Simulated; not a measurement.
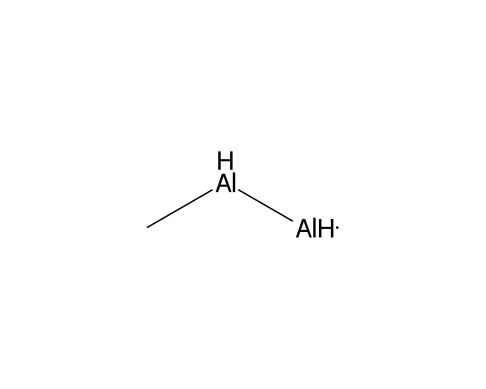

Figure made from data computed with an electronic-structure code.

2D structure. The species is neutral and a spin doublet.

Write the SMILES.

Answer. [CH3][AlH][AlH]

What is the molecular formula?

Answer. CH5Al2.

An optimisation with PBE0-D4/def2-TZVP gave a structure of which point group?

Answer. C1.

The PBE0-D4/def2-TZVP relaxation behind this (8 atoms in its input) took 2.4 min on 2 threads of Intel Xeon 6975P-C. The host was shared, and the program was a development build.
